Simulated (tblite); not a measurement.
C7H14N2Si: geometry relaxation

System: C7H14N2Si.
Method: GFN2-xTB geometry optimisation, gas phase (tblite 0.8.0).

It belongs to a series of runs on one base structure; here: H on N replaced by cPr.

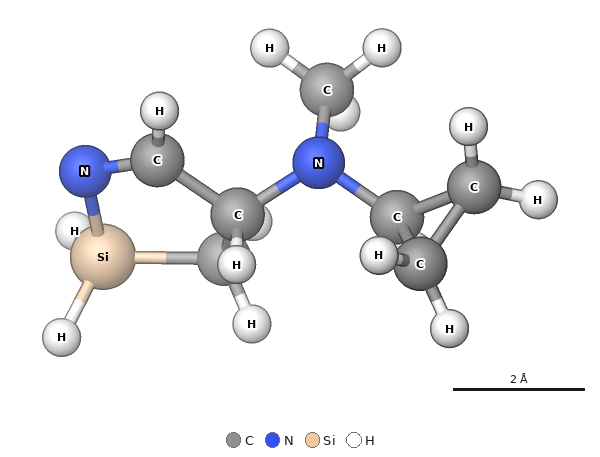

**Figure 1.** The input geometry (ball-and-stick view, seen at a tilt).

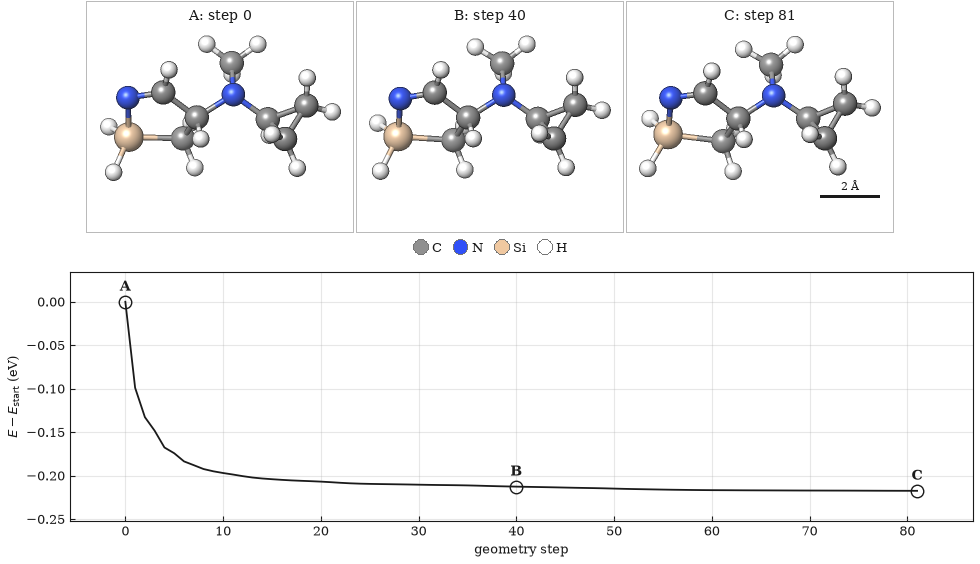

**Figure 2.** Frames of the relaxation (ball-and-stick view, seen at a tilt) above the curves, on which the letters mark them (steps are counted from 0).

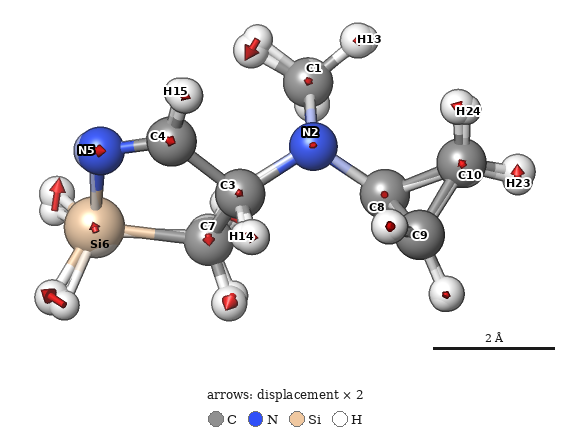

**Figure 3.** Start (faint) and end (solid) with the displacements as red arrows, magnified 2 times (ball-and-stick view, seen at a tilt). The two geometries are laid on each other by the best rigid fit. The atom that moves furthest after the best rigid fit is H16 (0.29 Å). By element the largest moves are H 0.29 Å, N 0.12 Å, C 0.11 Å, Si 0.09 Å. Among the contacts that change: Si6–C7 1.865 → 1.910 Å, C4–N5 1.297 → 1.258 Å, N2–C3 1.483 → 1.451 Å, N2–C8 1.460 → 1.431 Å. Among the angles that change: C4–N5–Si6 107.3° → 111.8°, N2–C1–H11 112.6° → 109.3°, H11–C1–H13 106.0° → 109.1°. Over 81 geometry steps the energy falls by 0.217 eV. The largest force component goes from 2.4 to 0.008 eV/Å. (Atoms are counted from 1 in the order of the input.)

These pictures come from the run below.

The input
```
{"job": {"kind": "relax", "xc": "GFN2-xTB", "basis": "xTB"}, "charge": 0, "multiplicity": 1}
C     -0.500200    -1.815000    -0.137000
N     -0.550200    -0.438900     0.372200
C      0.761400     0.252700     0.371800
C      1.752900    -0.437700     1.270100
N      3.018400    -0.499000     0.994800
Si     3.261200     0.323900    -0.549200
C      1.451600     0.411700    -0.991400
C     -1.606900     0.353400    -0.250900
C     -2.257200     1.462600     0.518000
C     -3.030600     0.204200     0.247000
H      0.260500    -2.414600     0.353200
H     -0.350500    -1.853000    -1.216300
H     -1.466600    -2.312500     0.079000
H      0.615400     1.245600     0.823700
H      1.385500    -0.853800     2.234600
H      3.832700     1.669100    -0.280200
H      4.046100    -0.516400    -1.478100
H      1.167300     1.338500    -1.480500
H      1.224300    -0.407400    -1.669600
H     -1.492400     0.507800    -1.320500
H     -2.547300     2.366300    -0.022200
H     -1.944400     1.649700     1.538100
H     -3.819900     0.250200    -0.474700
H     -3.222700    -0.467600     1.075700
```

The first line tells a small driver script what to run in tblite; the rest is the geometry in Å.

Launch command:
```bash
OMP_NUM_THREADS=1 python <driver script> task.json out
```

Output
```
step      E/eV     max force
  0    -807.16390    2.459
  1    -807.26284    1.858
  2    -807.29661    0.494
  3    -807.31224    0.345
  4    -807.33149    0.252
  5    -807.33810    0.221
  6    -807.34747    0.159
  7    -807.35183    0.165
  8    -807.35627    0.151
  9    -807.35887    0.096
 10    -807.36085    0.086
 11    -807.36257    0.106
 12    -807.36444    0.119
 13    -807.36603    0.075
 14    -807.36715    0.072
 15    -807.36797    0.079
 16    -807.36871    0.074
 17    -807.36934    0.050
 18    -807.36982    0.045
 19    -807.37025    0.052
 20    -807.37075    0.064
 21    -807.37139    0.062
 22    -807.37210    0.058
 23    -807.37269    0.050
 24    -807.37310    0.045
 25    -807.37336    0.037
 26    -807.37355    0.030
 27    -807.37371    0.025
 28    -807.37388    0.033
 29    -807.37406    0.036
 30    -807.37427    0.038
 31    -807.37447    0.036
 32    -807.37463    0.029
 33    -807.37476    0.027
 34    -807.37491    0.029
 35    -807.37510    0.040
 36    -807.37538    0.044
 37    -807.37571    0.044
 38    -807.37601    0.034
 39    -807.37627    0.035
 40    -807.37651    0.038
 41    -807.37673    0.037
 42    -807.37693    0.033
 43    -807.37713    0.033
 44    -807.37735    0.041
 45    -807.37759    0.041
 46    -807.37783    0.037
 47    -807.37803    0.034
 48    -807.37823    0.029
 49    -807.37847    0.041
 50    -807.37877    0.042
 51    -807.37906    0.035
 52    -807.37930    0.034
 53    -807.37950    0.029
 54    -807.37971    0.037
 55    -807.37991    0.028
 56    -807.38009    0.030
 57    -807.38023    0.026
 58    -807.38037    0.029
 59    -807.38048    0.027
 60    -807.38056    0.021
 61    -807.38061    0.022
 62    -807.38066    0.015
 63    -807.38072    0.018
 64    -807.38077    0.015
 65    -807.38081    0.013
 66    -807.38085    0.014
 67    -807.38089    0.014
 68    -807.38093    0.016
 69    -807.38097    0.014
 70    -807.38100    0.012
 71    -807.38102    0.011
 72    -807.38105    0.013
 73    -807.38107    0.011
 74    -807.38110    0.013
 75    -807.38114    0.014
 76    -807.38118    0.016
 77    -807.38122    0.013
 78    -807.38126    0.012
 79    -807.38129    0.011
 80    -807.38131    0.011
 81    -807.38134    0.009
```

Trajectory as extended XYZ (Å, eV, eV/Å), 9 of the 82 frames kept, from step=0 to step=81
```
24
Properties=species:S:1:pos:R:3:forces:R:3 step=0 energy=-807.16390
C    -0.5002   -1.8150   -0.1370   -0.8030   0.2470   0.2500
N    -0.5502   -0.4389    0.3722    0.1130   0.2920   0.0130
C     0.7614    0.2527    0.3718   -0.5290  -0.6830  -0.1960
C     1.7529   -0.4377    1.2701    1.6510  -0.4670   0.5260
N     3.0184   -0.4990    0.9948   -2.4220   0.4270  -0.0250
Si    3.2612    0.3239   -0.5492    1.3540  -0.0580   0.2860
C     1.4516    0.4117   -0.9914   -0.3400   0.3310  -0.1950
C    -1.6069    0.3534   -0.2509    0.2030  -0.5640   0.4840
C    -2.2572    1.4626    0.5180   -0.1060   0.1830   0.0300
C    -3.0306    0.2042    0.2470    0.6360   0.0210   0.1970
H     0.2605   -2.4146    0.3532    0.2410   0.2950   0.1010
H    -0.3505   -1.8530   -1.2163    0.0710  -0.0680  -0.2310
H    -1.4666   -2.3125    0.0790    0.3370   0.4060  -0.0890
H     0.6154    1.2456    0.8237   -0.1570  -0.1140  -0.0840
H     1.3855   -0.8538    2.2346    0.2770   0.2350  -0.7310
H     3.8327    1.6691   -0.2802   -0.0950  -0.4010  -0.1280
H     4.0461   -0.5164   -1.4781   -0.1300   0.2420   0.2730
H     1.1673    1.3385   -1.4805   -0.1750   0.0030  -0.0500
H     1.2243   -0.4074   -1.6696   -0.2730  -0.0160   0.0750
H    -1.4924    0.5078   -1.3205    0.0280   0.0070  -0.1600
H    -2.5473    2.3663   -0.0222    0.1650  -0.3010   0.1730
H    -1.9444    1.6497    1.5381    0.0340  -0.0760  -0.1620
H    -3.8199    0.2502   -0.4747   -0.2060  -0.0660  -0.2120
H    -3.2227   -0.4676    1.0757    0.1220   0.1270  -0.1440
24
Properties=species:S:1:pos:R:3:forces:R:3 step=10 energy=-807.36085
C    -0.5245   -1.7913   -0.1334    0.0110   0.0100   0.0100
N    -0.5568   -0.4345    0.3717   -0.0190   0.0070   0.0670
C     0.7344    0.2294    0.3604   -0.0060   0.0370  -0.0340
C     1.7361   -0.4483    1.2682   -0.0180   0.0740  -0.0240
N     2.9648   -0.4654    0.9885   -0.0750  -0.0020  -0.0240
Si    3.2834    0.3252   -0.5440   -0.0100  -0.0020   0.0120
C     1.4340    0.4238   -1.0020    0.0460   0.0280  -0.0010
C    -1.5935    0.3387   -0.2459    0.0240   0.0060  -0.0180
C    -2.2383    1.4517    0.5238    0.0260   0.0010  -0.0270
C    -3.0024    0.1930    0.2488    0.0240  -0.0190  -0.0330
H     0.2778   -2.3272    0.3718   -0.0440  -0.0680  -0.0280
H    -0.3605   -1.8489   -1.2212   -0.0230  -0.0230   0.0330
H    -1.4823   -2.2619    0.0884    0.0550  -0.0350   0.0170
H     0.5630    1.2190    0.8093    0.0300   0.0020   0.0050
H     1.3805   -0.8742    2.2016   -0.0090  -0.0330  -0.0320
H     3.8723    1.6382   -0.2909    0.0150  -0.0170  -0.0250
H     4.0804   -0.5139   -1.4311   -0.0040  -0.0140   0.0620
H     1.1224    1.3488   -1.4811   -0.0230  -0.0150   0.0120
H     1.1741   -0.3974   -1.6716   -0.0220   0.0630   0.0260
H    -1.4726    0.4930   -1.3227   -0.0380   0.0180   0.0000
H    -2.5073    2.3468   -0.0171    0.0030   0.0200   0.0400
H    -1.9152    1.6261    1.5391    0.0270  -0.0250  -0.0480
H    -3.7962    0.2197   -0.4832   -0.0130  -0.0170   0.0440
H    -3.1855   -0.4704    1.0801    0.0410   0.0030  -0.0360
24
Properties=species:S:1:pos:R:3:forces:R:3 step=20 energy=-807.37075
C    -0.5248   -1.7942   -0.1245   -0.0100   0.0220  -0.0030
N    -0.5592   -0.4305    0.3667    0.0180   0.0210  -0.0010
C     0.7269    0.2435    0.3581    0.0030   0.0100  -0.0380
C     1.7210   -0.4428    1.2613   -0.0130   0.0240   0.0230
N     2.9497   -0.4592    0.9867   -0.0020  -0.0130   0.0250
Si    3.2796    0.3300   -0.5414   -0.0430  -0.0030  -0.0120
C     1.4293    0.4473   -1.0027   -0.0120  -0.0090   0.0060
C    -1.5916    0.3383   -0.2643    0.0160  -0.0020   0.0070
C    -2.2270    1.4476    0.5173    0.0140   0.0040  -0.0100
C    -2.9932    0.1895    0.2444    0.0220  -0.0220   0.0020
H     0.2779   -2.3399    0.3694   -0.0020   0.0290   0.0060
H    -0.3749   -1.8570   -1.2123   -0.0150  -0.0370  -0.0160
H    -1.4770   -2.2685    0.1132    0.0220   0.0000  -0.0010
H     0.5575    1.2324    0.8095   -0.0160  -0.0240   0.0180
H     1.3560   -0.8923    2.1804    0.0100   0.0010  -0.0210
H     3.8920    1.6340   -0.3098    0.0060   0.0200  -0.0040
H     4.0859   -0.5404   -1.3862   -0.0130  -0.0230  -0.0030
H     1.1101    1.3730   -1.4783    0.0420  -0.0320   0.0370
H     1.1561   -0.3713   -1.6693    0.0230   0.0390  -0.0220
H    -1.4732    0.4932   -1.3406   -0.0180   0.0000   0.0020
H    -2.5009    2.3535   -0.0021   -0.0080  -0.0080  -0.0030
H    -1.8819    1.6055    1.5275    0.0040  -0.0040  -0.0100
H    -3.8022    0.2091   -0.4697   -0.0100   0.0160   0.0170
H    -3.1477   -0.4811    1.0744   -0.0160  -0.0100   0.0020
24
Properties=species:S:1:pos:R:3:forces:R:3 step=30 energy=-807.37427
C    -0.5232   -1.7974   -0.1259   -0.0040   0.0150   0.0010
N    -0.5595   -0.4289    0.3492    0.0150   0.0080  -0.0160
C     0.7236    0.2477    0.3519    0.0020  -0.0120   0.0000
C     1.7119   -0.4384    1.2623   -0.0050   0.0080   0.0130
N     2.9432   -0.4499    0.9999    0.0020  -0.0100   0.0020
Si    3.2816    0.3253   -0.5334   -0.0240  -0.0020  -0.0140
C     1.4366    0.4608   -1.0019   -0.0330   0.0040   0.0180
C    -1.5951    0.3366   -0.2778    0.0070  -0.0010   0.0090
C    -2.2207    1.4433    0.5149    0.0000  -0.0010  -0.0040
C    -2.9896    0.1855    0.2493    0.0000  -0.0140  -0.0060
H     0.2901   -2.3262    0.3688   -0.0030   0.0010  -0.0200
H    -0.3903   -1.8817   -1.2151    0.0100   0.0030   0.0040
H    -1.4682   -2.2745    0.1336    0.0130  -0.0090   0.0020
H     0.5459    1.2314    0.8128    0.0030  -0.0190  -0.0220
H     1.3424   -0.8962    2.1751   -0.0070   0.0200  -0.0050
H     3.8983    1.6315   -0.3272    0.0250   0.0010   0.0070
H     4.0686   -0.5726   -1.3672    0.0120  -0.0110  -0.0060
H     1.1345    1.3997   -1.4595    0.0160   0.0040   0.0040
H     1.1572   -0.3375   -1.6896    0.0010   0.0110   0.0090
H    -1.4892    0.4926   -1.3554   -0.0020  -0.0100   0.0100
H    -2.5076    2.3483    0.0016    0.0010   0.0030   0.0010
H    -1.8575    1.5990    1.5188   -0.0050   0.0040   0.0000
H    -3.8090    0.2145   -0.4518   -0.0190   0.0000  -0.0060
H    -3.1360   -0.4931    1.0742   -0.0030   0.0060   0.0170
24
Properties=species:S:1:pos:R:3:forces:R:3 step=40 energy=-807.37651
C    -0.5132   -1.8011   -0.1361    0.0110   0.0170   0.0030
N    -0.5601   -0.4326    0.3392    0.0120   0.0080  -0.0290
C     0.7184    0.2536    0.3456   -0.0040  -0.0020   0.0280
C     1.7018   -0.4255    1.2664   -0.0020   0.0110   0.0090
N     2.9335   -0.4503    1.0070   -0.0020  -0.0070   0.0030
Si    3.2843    0.3079   -0.5323   -0.0020  -0.0140   0.0050
C     1.4411    0.4759   -1.0012   -0.0220   0.0110   0.0230
C    -1.6047    0.3272   -0.2802    0.0060   0.0080   0.0050
C    -2.2233    1.4396    0.5108    0.0010  -0.0040   0.0030
C    -2.9956    0.1811    0.2595    0.0010  -0.0130  -0.0020
H     0.3167   -2.3168    0.3449    0.0000   0.0020  -0.0120
H    -0.3952   -1.8860   -1.2275   -0.0060   0.0160   0.0190
H    -1.4451   -2.2938    0.1424    0.0120   0.0080  -0.0170
H     0.5304    1.2357    0.8039   -0.0040  -0.0010   0.0020
H     1.3242   -0.8631    2.1854    0.0040  -0.0030   0.0000
H     3.9413    1.5961   -0.3293   -0.0100  -0.0050   0.0050
H     4.0620   -0.6038   -1.3601   -0.0040  -0.0250  -0.0120
H     1.1650    1.4341   -1.4331   -0.0110   0.0070  -0.0360
H     1.1443   -0.2978   -1.7085    0.0120   0.0060   0.0010
H    -1.5097    0.4779   -1.3598   -0.0030  -0.0090   0.0130
H    -2.5123    2.3442   -0.0021    0.0010  -0.0060  -0.0130
H    -1.8559    1.5986    1.5125    0.0090   0.0070   0.0020
H    -3.8222    0.2056   -0.4338   -0.0030  -0.0020  -0.0070
H    -3.1376   -0.4869    1.0937    0.0040  -0.0120   0.0080
24
Properties=species:S:1:pos:R:3:forces:R:3 step=51 energy=-807.37906
C    -0.4904   -1.7907   -0.1555    0.0160   0.0030   0.0020
N    -0.5556   -0.4285    0.3331   -0.0070   0.0020  -0.0220
C     0.7125    0.2768    0.3488   -0.0070  -0.0150   0.0250
C     1.6887   -0.4029    1.2776    0.0060  -0.0120   0.0000
N     2.9177   -0.4630    1.0138   -0.0010   0.0090   0.0020
Si    3.2817    0.2737   -0.5319    0.0200   0.0010   0.0100
C     1.4431    0.5022   -0.9931    0.0020  -0.0130   0.0100
C    -1.6137    0.3152   -0.2797    0.0090   0.0340  -0.0030
C    -2.2275    1.4333    0.5046   -0.0320   0.0010   0.0100
C    -2.9980    0.1682    0.2781    0.0110  -0.0180  -0.0230
H     0.3588   -2.2961    0.3015    0.0080   0.0030   0.0010
H    -0.3933   -1.8600   -1.2502   -0.0120   0.0010   0.0220
H    -1.4069   -2.3034    0.1380    0.0130   0.0010  -0.0290
H     0.5071    1.2548    0.8071    0.0100   0.0030  -0.0040
H     1.3059   -0.8213    2.2029   -0.0140  -0.0050   0.0130
H     3.9795    1.5389   -0.3254    0.0060   0.0030  -0.0120
H     4.0231   -0.6711   -1.3576   -0.0090  -0.0030  -0.0070
H     1.1918    1.4709   -1.4180   -0.0080  -0.0020  -0.0030
H     1.1332   -0.2557   -1.7111   -0.0220  -0.0030  -0.0110
H    -1.5363    0.4540   -1.3624    0.0140  -0.0090   0.0060
H    -2.5248    2.3285   -0.0197   -0.0130   0.0050   0.0000
H    -1.8492    1.6092    1.4996    0.0020  -0.0010  -0.0030
H    -3.8288    0.1817   -0.4111   -0.0060  -0.0020   0.0130
H    -3.1305   -0.4949    1.1183    0.0150   0.0180   0.0020
24
Properties=species:S:1:pos:R:3:forces:R:3 step=61 energy=-807.38061
C    -0.4732   -1.7792   -0.1698    0.0020   0.0000   0.0020
N    -0.5548   -0.4222    0.3306   -0.0030   0.0050   0.0020
C     0.7100    0.2877    0.3559   -0.0020   0.0020  -0.0070
C     1.6807   -0.3931    1.2899   -0.0040  -0.0050  -0.0050
N     2.9091   -0.4664    1.0261   -0.0030   0.0030  -0.0050
Si    3.2792    0.2502   -0.5280   -0.0020   0.0000  -0.0060
C     1.4432    0.5105   -0.9850    0.0040   0.0020  -0.0020
C    -1.6169    0.3154   -0.2830   -0.0010   0.0110   0.0000
C    -2.2368    1.4326    0.4975   -0.0190   0.0010   0.0110
C    -2.9956    0.1581    0.2856    0.0040  -0.0060  -0.0030
H     0.3891   -2.2732    0.2743    0.0010  -0.0090   0.0040
H    -0.3867   -1.8365   -1.2655    0.0020  -0.0010   0.0000
H    -1.3785   -2.3108    0.1234    0.0010   0.0030  -0.0020
H     0.5033    1.2668    0.8107   -0.0070  -0.0050   0.0080
H     1.2913   -0.8015    2.2176    0.0060   0.0000   0.0010
H     4.0066    1.5009   -0.3362    0.0030  -0.0040  -0.0110
H     3.9858   -0.7170   -1.3589    0.0040  -0.0020   0.0060
H     1.2064    1.4866   -1.4020    0.0050   0.0000   0.0080
H     1.1151   -0.2334   -1.7102    0.0070  -0.0010   0.0060
H    -1.5430    0.4442   -1.3667   -0.0010   0.0060  -0.0040
H    -2.5501    2.3215   -0.0285    0.0040  -0.0030  -0.0080
H    -1.8510    1.6184    1.4878   -0.0050   0.0060   0.0050
H    -3.8358    0.1579   -0.3920    0.0030  -0.0020   0.0030
H    -3.1091   -0.4977    1.1340    0.0010  -0.0010  -0.0030
24
Properties=species:S:1:pos:R:3:forces:R:3 step=71 energy=-807.38102
C    -0.4695   -1.7759   -0.1732   -0.0040   0.0020   0.0010
N    -0.5549   -0.4199    0.3295    0.0040   0.0050   0.0070
C     0.7092    0.2909    0.3584    0.0070   0.0040  -0.0080
C     1.6798   -0.3914    1.2918   -0.0020   0.0020   0.0000
N     2.9078   -0.4672    1.0268    0.0000   0.0030   0.0050
Si    3.2802    0.2430   -0.5296   -0.0050  -0.0030  -0.0010
C     1.4446    0.5149   -0.9814    0.0010   0.0030  -0.0050
C    -1.6181    0.3179   -0.2824    0.0020   0.0020   0.0010
C    -2.2440    1.4326    0.4975   -0.0070   0.0000   0.0030
C    -2.9956    0.1538    0.2867    0.0010  -0.0020   0.0020
H     0.3935   -2.2691    0.2711   -0.0030  -0.0030   0.0040
H    -0.3812   -1.8312   -1.2686    0.0030  -0.0010  -0.0060
H    -1.3737   -2.3105    0.1174   -0.0050   0.0010   0.0020
H     0.4989    1.2678    0.8163    0.0060   0.0010  -0.0030
H     1.2909   -0.7978    2.2206    0.0060  -0.0010  -0.0030
H     4.0191    1.4890   -0.3523    0.0000  -0.0030   0.0000
H     3.9805   -0.7346   -1.3541   -0.0030  -0.0010   0.0020
H     1.2129    1.4937   -1.3948    0.0020  -0.0010   0.0030
H     1.1137   -0.2257   -1.7085   -0.0020   0.0060   0.0010
H    -1.5451    0.4509   -1.3655    0.0040  -0.0050  -0.0070
H    -2.5597    2.3175   -0.0340   -0.0030  -0.0010   0.0000
H    -1.8617    1.6261    1.4876    0.0000  -0.0050   0.0030
H    -3.8381    0.1474   -0.3876    0.0040   0.0000  -0.0040
H    -3.1013   -0.5025    1.1357   -0.0070  -0.0020   0.0020
24
Properties=species:S:1:pos:R:3:forces:R:3 step=81 energy=-807.38134
C    -0.4673   -1.7708   -0.1742   -0.0040   0.0000   0.0030
N    -0.5522   -0.4156    0.3310    0.0050   0.0030   0.0070
C     0.7115    0.2962    0.3591    0.0070   0.0020  -0.0030
C     1.6814   -0.3869    1.2932   -0.0030   0.0020   0.0000
N     2.9091   -0.4647    1.0284   -0.0020  -0.0050   0.0010
Si    3.2816    0.2343   -0.5327   -0.0020  -0.0030   0.0010
C     1.4472    0.5214   -0.9806    0.0010   0.0000   0.0000
C    -1.6183    0.3186   -0.2798    0.0040   0.0030  -0.0010
C    -2.2524    1.4298    0.4986   -0.0020   0.0010   0.0010
C    -2.9958    0.1465    0.2871   -0.0020  -0.0010   0.0000
H     0.3915   -2.2684    0.2729    0.0010   0.0020   0.0050
H    -0.3746   -1.8244   -1.2695    0.0060   0.0020  -0.0030
H    -1.3748   -2.3024    0.1108   -0.0060  -0.0050   0.0040
H     0.5022    1.2736    0.8167   -0.0050  -0.0050   0.0020
H     1.2925   -0.7933    2.2221    0.0010   0.0070  -0.0020
H     4.0333    1.4738   -0.3661    0.0020   0.0010   0.0000
H     3.9713   -0.7579   -1.3484   -0.0030   0.0010  -0.0070
H     1.2243    1.5054   -1.3867    0.0000  -0.0030   0.0010
H     1.1080   -0.2105   -1.7125    0.0010   0.0030   0.0000
H    -1.5455    0.4506   -1.3631    0.0010   0.0030  -0.0080
H    -2.5737    2.3118   -0.0342    0.0020   0.0050   0.0000
H    -1.8735    1.6264    1.4893    0.0020  -0.0050   0.0030
H    -3.8355    0.1349   -0.3904   -0.0070   0.0000  -0.0060
H    -3.1021   -0.5089    1.1366    0.0020  -0.0070   0.0020
```

Key numbers

```json
{"quantity": "outcome", "value": "converged"}
{"quantity": "total energy", "value": "−807.3813 eV"}
{"quantity": "hardware", "value": "1 CPU thread, shared host"}
{"quantity": "wall time", "value": "0.83 s"}
{"quantity": "peak memory", "value": "0.18 GiB"}
```

Hardware: one thread of Arm Neoverse V1. The machine was shared with other jobs.
